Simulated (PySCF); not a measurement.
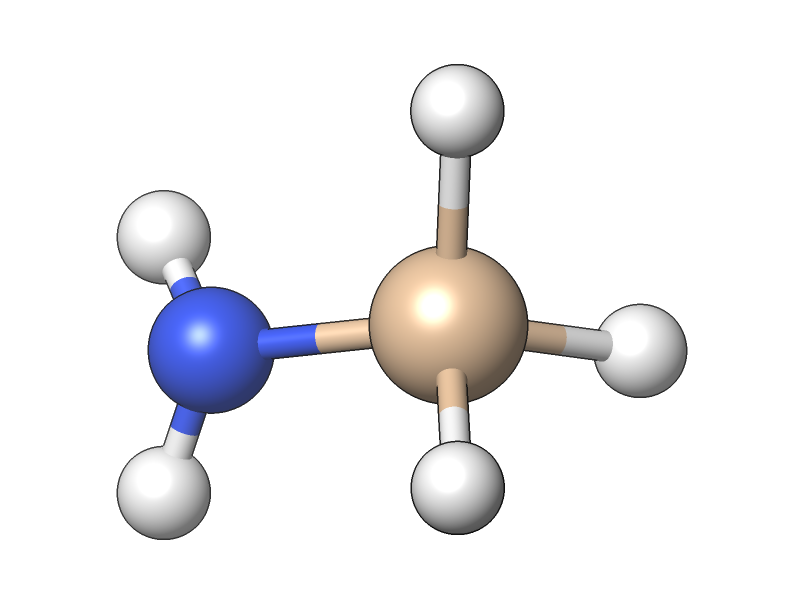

(Drawn from a calculation with PySCF.)

Rendered structure (ball-and-stick style). Colours: silicon light orange, hydrogen white, nitrogen blue.

Give the formula.

Answer. H5NSi, 7 atoms: 5 hydrogen, 1 nitrogen and 1 silicon.

Count the bonded pairs by element.

Answer. 3 Si–H, 2 N–H, 1 N–Si. Sticks follow a distance rule.

Give the symmetry (Schoenflies symbol).

Answer. Cs.

How many sets of symmetry-equivalent atoms are there?

Answer. 5: 1 Si, 1 H, 2 H, 1 N, 2 H.

Time and hardware: a run of the PBE0-D4/def2-TZVP relaxation behind this (7 atoms in its input) took 15 s of wall time on 4 threads of Arm Neoverse V2. The host was shared, so the time is rough.
